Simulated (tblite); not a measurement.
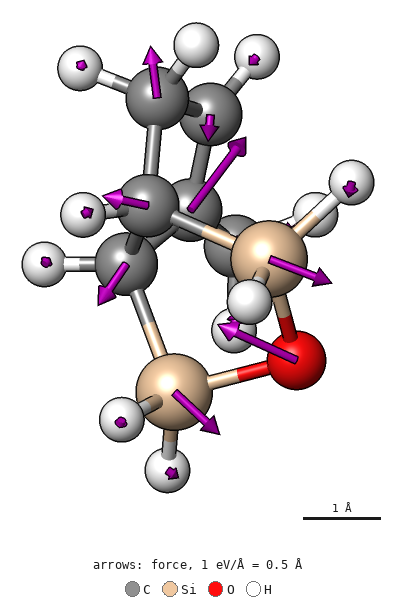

Starting geometry of C$_{6}$H$_{12}$OSi$_{2}$ with the computed forces as purple arrows. Style: ball-and-stick. Shown from a free direction.

Computed with GFN2-xTB geometry optimisation, gas phase in tblite. 

What follows when this structure is relaxed?

It isn't relaxed: the largest force vector, on a C atom, is 2.88 eV/Å. The final displacements have little in common with the starting forces (cosine between the two patterns 0.11). Over 189 geometry steps the energy falls by 25.6 kcal/mol. The largest move after the best rigid fit is that of an H atom, 2.60 Å. By element the largest moves are H 2.60 Å, O 1.26 Å, Si 1.19 Å, C 0.89 Å. Some distances before and after: O–Si 1.716 → 1.640 Å, C–Si 1.858 → 1.920 Å, C–C 1.496 → 1.544 Å, C–C 1.455 → 1.500 Å. Among the angles between lasting bonds that change: Si–O–Si 98.5° → 120.6°, C–C–C 129.9° → 120.4°, C–C–Si 99.1° → 108.4°. Among other motions, torsion angles change about C–Si by about 80°, C–C by about 65°, O–Si by about 60°.

Run time: the GFN2-xTB geometry optimisation behind this (21 atoms in its input) took 3.8 s of wall time on one thread of Intel Xeon at 2.7 GHz, with a peak memory of 0.18 GiB. The host was shared with other jobs.
